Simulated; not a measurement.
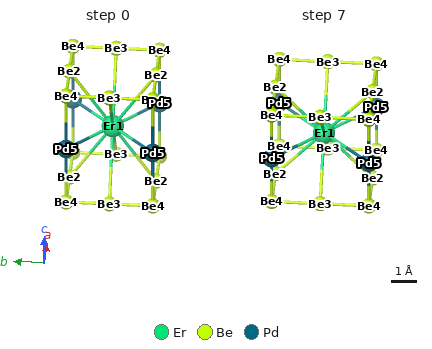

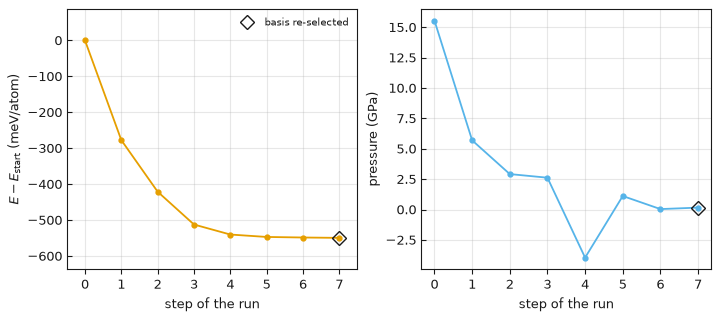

First and last geometry of a relaxation of crystalline ErBe$_{3}$Pd (a generated structure, set up in P4/mmm) (coarse preliminary run), with the history of the run. A ball-and-stick model of the cell of the calculation, seen from a free direction.

All numbers below come from an electronic-structure code, DFT PBE, scalar-relativistic, plane waves, PAW; 4f electrons in the core of a trivalent norm-conserving potential. Settings: plane-wave cutoff 770 eV; k-point mesh 6 × 6 × 4; occupations gaussian; smearing width 0.1 eV; no spin polarisation; cell and atoms relaxed; force threshold 0.04 eV/Å; at most 70 steps.

Q: Read the history and describe the run.

A: It converged. The atoms keep their places relative to the cell (all moves are under 0.005 Å). The volume changes by +2.3 %, with a = b 3.611 → 4.044 Å (+12.0 %), c 5.370 → 4.379 Å (−18.4 %). Some distances before and after: Be4–Pd5 2.685 → 2.190 Å, Er1–Pd5 2.553 → 2.860 Å, Er1–Be2 3.235 → 2.981 Å, Be2–Be4 1.805 → 2.022 Å. Bond angles that change, for instance: Er1–Be3–Er1 67.8° → 85.4°, Er1–Be3–Er1 112.2° → 94.6°. The space group stays P4/mmm (No. 123). Over 6 accepted moves (7 points after the start) the energy falls by 550 meV per atom. All forces vanish by symmetry, so only the cell relaxes. The pressure goes from 15.55 to 0.16 GPa. At 1 point the geometry stayed and the basis and grid were re-selected for the new cell (energy shift of 1.0 meV per atom at most each time). Cost: 110 s on 1 thread of Intel(R) Xeon(R) Processor @ 2.50GHz (Skylake/Cascade Lake), with other jobs on the host, peak memory 0.45 GiB.
